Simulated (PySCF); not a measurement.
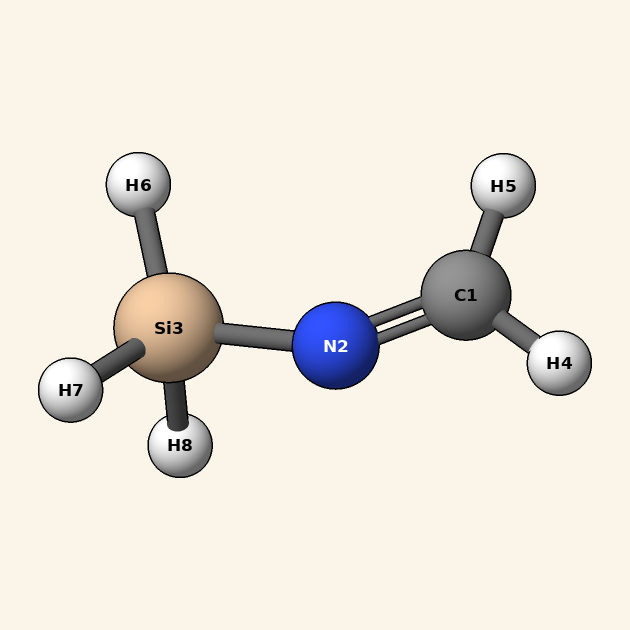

The questions are on isotropic NMR shieldings of the H atoms. Geometry: a distorted geometry made from a computed GFN2-xTB structure, not a minimum. Properties computed with GIAO PBE0/pcSseg-1 NMR shielding, non-relativistic, gas phase (PySCF 2.14.0).

**Which H atom is the most shielded (lowest chemical shift)?**

H6 (26.18 ppm).

**Which H atom is the least shielded (highest chemical shift)?**

H4 (21.74 ppm).

**How wide is the range of H shifts?**

4.44 ppm.

Give the isotropic NMR shieldings of the H atoms atom by atom.

```csv
atom,σ (ppm)
H4,21.74
H5,22.26
H6,26.18
H7,24.97
H8,25.43
```

Run time: the PBE0/pcSseg-1 NMR shielding run behind this (8 atoms in its input) took 4.6 s (wall time) on one thread (processor not recorded).
